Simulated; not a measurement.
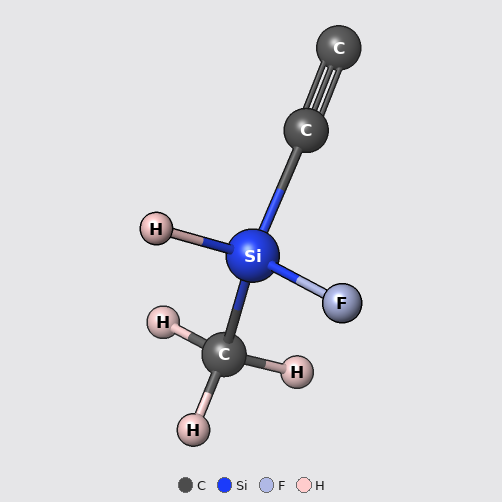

The structure as it stands in the input.

The calculation was set up as follows.

```yaml
crystal:
  periodic: [false, false, false]
  atoms:
    - {symbol: C, position_ang: [-2.801450, -0.356547, 1.020232]}
    - {symbol: C, position_ang: [-1.767924, 0.083217, 0.563407]}
    - {symbol: Si, position_ang: [-0.168058, 0.698949, -0.072855]}
    - {symbol: C, position_ang: [1.053072, -0.681646, -0.186076]}
    - {symbol: F, position_ang: [-0.427654, 1.309011, -1.525944]}
    - {symbol: H, position_ang: [0.283694, 1.805001, 0.800387]}
    - {symbol: H, position_ang: [2.005373, -0.321793, -0.582668]}
    - {symbol: H, position_ang: [1.230918, -1.107738, 0.804457]}
    - {symbol: H, position_ang: [0.680630, -1.474554, -0.838039]}
basis:
  gaussian: {orbitals: "6-31G*"}
magnetization: {spin_polarized: true, initial_magnetization: 1}
hamiltonian: {xc: {name: BLYP}}
md: {timestep: 1 fs, n_steps: 50, ensemble: nvt_nose_hoover, temperature: 700, initial_velocities: maxwell_boltzmann, seed: 581}
```

Command:

```sh
dft run in.yaml --threads 4 --pin off --events-out ev --progress --plain --max-ram 10444MiB
```

Output (its end):

```
mean field -13765.02823183 eV, -505.8554572486 hartree, gradient 4.8e-6 eV, S^2 0.756008; 7 other end points of the search recorded, 0 dependent functions left out
the calculation of the forces begins
reference -13765.02854113 eV, -505.8554686150 hartree; 23, 22 occupied and 64, 65 virtual orbitals, 995 factors
md step    50: t =    50.00 fs  T =   418.4 K  F+E_penalty+E_count = -13765.02823183 eV  E_kin = 0.378550 eV  conserved = -13764.68628994 eV  (123 SCF iters)
Total energy: -13765.02854113 eV, -505.8554686150 hartree
Atom 0 at    -2.735165    -0.233301     1.226615 Å, force     0.862038     0.272147    -1.029448 eV/Å
Atom 1 at    -1.855854     0.016209     0.326663 Å, force    -1.797958    -1.037823     1.219641 eV/Å
Atom 2 at    -0.195034     0.582968    -0.083850 Å, force    -0.650027     2.348364    -2.080891 eV/Å
Atom 3 at     1.130753    -0.640838    -0.147287 Å, force     0.661251    -1.418439     0.825065 eV/Å
Atom 4 at    -0.429188     1.423921    -1.546565 Å, force     0.426626    -0.854057     1.498786 eV/Å
Atom 5 at     0.094100     1.503365     1.019636 Å, force     0.321298     0.522134     0.233553 eV/Å
Atom 6 at     2.132444    -0.218861    -0.336526 Å, force    -0.097580     0.201373     0.252407 eV/Å
Atom 7 at     1.058566    -0.987852     0.952289 Å, force     0.514404    -0.087368    -1.306179 eV/Å
Atom 8 at     1.028302    -1.486426    -0.856696 Å, force    -0.240051     0.053670     0.387066 eV/Å
Dipole moment:     0.430439    -0.290458     0.069944 e Å
```

The calculation finished and met its thresholds.

Time and hardware: the calculation behind this (9 atoms in its input) took 43 s on 4 threads of Intel Xeon Platinum 8581C. The host was shared with other jobs. The program was a development build.
